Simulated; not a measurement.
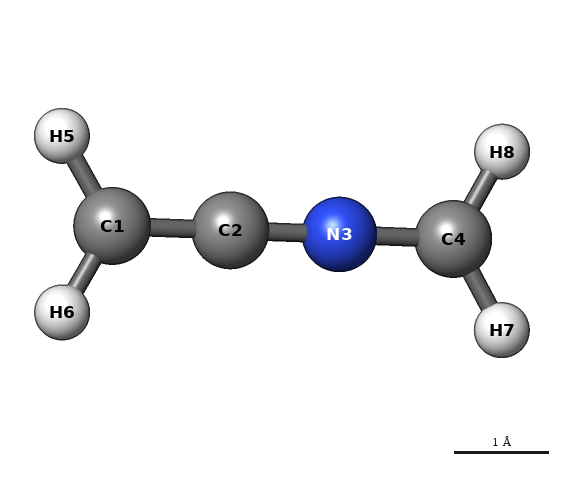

Orthographic view with a scale bar. State: charge +1, singlet. The geometry was computed by an optimisation with PBE-D4/def2-SVP. No frequency run is at hand to confirm it as a minimum.

Give an XYZ file in the frame of the picture: x to the right, y up, z towards the viewer, origin at the mean of the atomic positions.

```xyz
8
C3H4N
C   -1.83   0.07   0.53
C   -0.56   0.02   0.17
N    0.61  -0.02  -0.17
C    1.83  -0.07  -0.53
H   -2.37   1.04   0.56
H   -2.37  -0.86   0.81
H    2.35  -1.05  -0.56
H    2.35   0.87  -0.81
```

The calculation behind this (8 atoms in its input) needed 20 s on 2 threads of Arm Neoverse V2. The host was shared with other jobs. The program was a development build.
